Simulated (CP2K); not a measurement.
# GFN1-xTB run of SiNH3OF (SMILES N[SiH]([O])F)

Aim: the vertical doublet–quartet gap of SiNH3OF at GFN1-xTB, from 2 runs. 

The calculation is run with CP2K 2026.2.

## Step 1: The structure to begin with

SiNH3OF has 7 atoms, charge 0, and is taken as a doublet. SMILES: `N[SiH]([O])F`. Geometry: relaxed at GFN2-xTB. This is one conformer, not always the lowest.

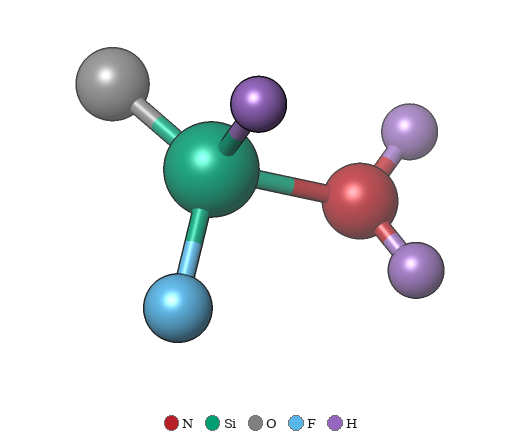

Viewed from a chosen angle; nitrogen red, silicon teal, oxygen grey, fluorine blue, hydrogen purple.

## Step 2: Energy and gradient at GFN1-xTB

File molecule.inp:

```
&GLOBAL
 PROJECT_NAME molecule
 RUN_TYPE ENERGY_FORCE
 PRINT_LEVEL MEDIUM
&END
&FORCE_EVAL
 METHOD QS
 &DFT
  MULTIPLICITY 2
  LSD T
  # Quickstep
  &QS
   METHOD XTB
   EPS_DEFAULT 1.0E-10
   &XTB
    GFN_TYPE 1
    CHECK_ATOMIC_CHARGES F
   &END
  &END
  # no periodic images
  &POISSON
   PERIODIC NONE
   POISSON_SOLVER ANALYTIC
  &END
  &SCF
   SCF_GUESS ATOMIC
   EPS_SCF 1.0E-06
   MAX_SCF 100
   ADDED_MOS 8
   &DIAGONALIZATION
    ALGORITHM STANDARD
   &END
   &MIXING
    METHOD BROYDEN_MIXING
    ALPHA 0.2
    NBUFFER 8
   &END
  &END
  # extra output
  &PRINT
   &MOMENTS
    PERIODIC F
    REFERENCE COM
    MAX_MOMENT 1
   &END
   &MO ON
    ENERGIES T
    OCCUPATION_NUMBERS T
    NDIGITS 6
    &EACH
     QS_SCF 0
    &END
    ADD_LAST NUMERIC
   &END
   &HIRSHFELD OFF
   &END
  &END
 &END
 &SUBSYS
  # vacuum box
  &CELL
   ABC 12.7 13.3 12.6
   PERIODIC NONE
  &END
  &COORD
   N     -0.699430     0.776020    -0.069910
   Si     0.343630    -0.583630     0.263370
   O      0.842620    -0.941760     1.655040
   F     -0.301760    -1.669460    -0.733020
   H     -1.146020     0.880370    -0.966840
   H     -0.558430     1.654080     0.398180
   H      1.519390    -0.115620    -0.546810
  &END
  &TOPOLOGY
   &CENTER_COORDINATES
   &END
  &END
 &END
 &PRINT
  &FORCES ON
  &END
 &END
&END
```

Launch:

```sh
$ OMP_NUM_THREADS=1 cp2k.psmp molecule.inp > molecule.out
```

Log:

```text
CP2K| version string:                                       CP2K version 2026.2
[...]
 GLOBAL| Method name                                                        CP2K
[...]
 GLOBAL| Run type                                                   ENERGY_FORCE
[...]
                             - Atoms:                                          7
[...]
                             - Spherical basis functions:                     27
[...]
 Number of electrons:                                                         13
[...]
     1 NoMix/Diag. 0.20E+00    0.0     0.80640237       -16.3050207317 -1.63E+01
[...]
    43 Broy./Diag. 0.20E+00    0.0     0.00000014       -16.6307684771  6.54E-07
  *** SCF run converged in    43 steps ***
[...]
 TB_DIPOLE| Moment [Debye]         -0.81032206       4.10788079      -2.82794375
 TB_DIPOLE| Derivative [a.u.]       0.00000000       0.00000000       0.00000000
[...]
 ENERGY| Total FORCE_EVAL ( QS ) energy [hartree]            -16.630768350791993
 FORCES| Atomic forces [hartree/bohr]
 FORCES|   Atom     x               y               z               |f|
 FORCES|      1  2.28732742E-03  3.17870689E-03 -9.56026403E-04   4.03113268E-03
 FORCES|      2  9.80879371E-03 -1.20748918E-02 -1.15134354E-02   1.93539309E-02
 FORCES|      3 -1.83464002E-03  7.56400532E-04 -6.31963330E-04   2.08264817E-03
 FORCES|      4  4.19489452E-03  3.60969588E-03  6.32221930E-03   8.40223192E-03
 FORCES|      5 -1.15258819E-03  2.55923860E-03  2.03383951E-03   3.46621767E-03
 FORCES|      6 -2.83857879E-03  3.35068982E-03 -1.38001176E-03   4.60316025E-03
 FORCES|      7 -1.04652086E-02 -1.37983991E-03  6.12537804E-03   1.22042946E-02
 FORCES| Sum     5.72458747E-17 -2.90349342E-16  1.38777878E-17
 FORCES| Total atomic force                                       2.96264111E-16
[...]
```

Run time: 0.32 s. Hardware: 1 thread of Arm Neoverse V2, shared host.

## Step 3: The quartet

File run.inp:

```
&GLOBAL
  PROJECT run
  RUN_TYPE ENERGY_FORCE
  PRINT_LEVEL MEDIUM
&END
&FORCE_EVAL
  METHOD QS
  &DFT
    CHARGE 0
    MULTIPLICITY 4
    LSD T
    &QS
      METHOD XTB
      EPS_DEFAULT 1.0E-10
      &XTB
        GFN_TYPE 1
        CHECK_ATOMIC_CHARGES F
      &END
    &END
    # cluster boundary conditions
    &POISSON
      PERIODIC NONE
      POISSON_SOLVER ANALYTIC
    &END
    &SCF
      SCF_GUESS ATOMIC
      EPS_SCF 1.0E-06
      MAX_SCF 100
      &DIAGONALIZATION
        ALGORITHM STANDARD
      &END
      &MIXING
        METHOD BROYDEN_MIXING
        ALPHA 0.3
        NBUFFER 8
      &END
    &END
    &PRINT
      &MOMENTS
        PERIODIC F
        REFERENCE COM
        MAX_MOMENT 1
      &END
      &MO ON
        ENERGIES T
        OCCUPATION_NUMBERS T
        NDIGITS 6
        &EACH
          QS_SCF 0
        &END
        ADD_LAST NUMERIC
      &END
      &HIRSHFELD OFF
      &END
    &END
  &END
  &SUBSYS
    &CELL
      ABC [angstrom] 12.7 13.3 12.6
      PERIODIC NONE
    &END
    &COORD
      N     -0.699430     0.776020    -0.069910
      Si     0.343630    -0.583630     0.263370
      O      0.842620    -0.941760     1.655040
      F     -0.301760    -1.669460    -0.733020
      H     -1.146020     0.880370    -0.966840
      H     -0.558430     1.654080     0.398180
      H      1.519390    -0.115620    -0.546810
    &END
    &TOPOLOGY
      &CENTER_COORDINATES
      &END
    &END
  &END
  &PRINT
    &FORCES ON
    &END
  &END
&END
```

Launch:

```sh
$ OMP_NUM_THREADS=1 cp2k.psmp -i run.inp > run.out 2>&1
```

Log:

```text
CP2K| version string:                                       CP2K version 2026.2
[...]
 GLOBAL| Method name                                                        CP2K
[...]
 GLOBAL| Run type                                                   ENERGY_FORCE
[...]
                             - Atoms:                                          7
[...]
                             - Spherical basis functions:                     27
[...]
 Number of electrons:                                                         14
[...]
     1 NoMix/Diag. 0.30E+00    0.0     0.83100832       -15.9725970099 -1.60E+01
[...]
    96 Broy./Diag. 0.30E+00    0.0     0.00000059       -16.2826063626  2.94E-07
  *** SCF run converged in    96 steps ***
[...]
 TB_DIPOLE| Moment [Debye]          0.19425159       2.39444309      -2.35293083
 TB_DIPOLE| Derivative [a.u.]       0.00000000       0.00000000       0.00000000
[...]
 ENERGY| Total FORCE_EVAL ( QS ) energy [hartree]            -16.282606495988269
 FORCES| Atomic forces [hartree/bohr]
 FORCES|   Atom     x               y               z               |f|
 FORCES|      1 -7.89153024E-04  4.65396109E-02 -3.42935603E-02   5.78152785E-02
 FORCES|      2 -4.66216886E-02 -2.63335265E-02  1.73930230E-02   5.62987896E-02
 FORCES|      3  5.66377826E-02 -7.37605594E-03  3.78383877E-02   6.85126865E-02
 FORCES|      4  1.54205878E-02 -1.04763357E-02 -3.27827810E-02   3.77128475E-02
 FORCES|      5 -1.02569061E-02  8.05309942E-03  2.92951609E-03   1.33655751E-02
 FORCES|      6 -9.05565224E-03  2.97552332E-03  1.19762786E-03   9.60691881E-03
 FORCES|      7 -5.33497040E-03 -1.33823155E-02  7.71778670E-03   1.63435770E-02
 FORCES| Sum    -2.08166817E-17 -1.42247325E-16  2.60208521E-17
 FORCES| Total atomic force                                       1.46098325E-16
[...]
```

It took 0.36 s on 1 thread of Arm Neoverse V2, shared host.

## Step 4: Outcome

Level: GFN1-xTB.

```
                                          quantity         value
                             doublet: total energy  -16.63077 Eh
doublet: dipole moment (from atomic charges alone)        5.05 D
       doublet: HOMO energy (highest over α and β)     -12.00 eV
        doublet: LUMO energy (lowest over α and β)     -12.00 eV
                        doublet: dispersion energy  -4.30 kJ/mol
                 doublet: largest force on an atom    0.995 eV/Å
                             quartet: total energy  -16.28261 Eh
quartet: dipole moment (from atomic charges alone)        3.36 D
       quartet: HOMO energy (highest over α and β)      -3.81 eV
                        quartet: dispersion energy  -4.30 kJ/mol
                 quartet: largest force on an atom    3.523 eV/Å
  vertical energy of the quartet above the doublet      9.474 eV
```

**Reading.** The method runs without spin polarisation, so open shells lack the exchange term that lowers high spin: such gaps come out too high and can have the wrong sign. The largest force (doublet) is 1.00 eV/Å: the shape isn't a stationary point for this species at this level. At this shape the quartet lies 9.47 eV (914 kJ/mol) above the doublet.
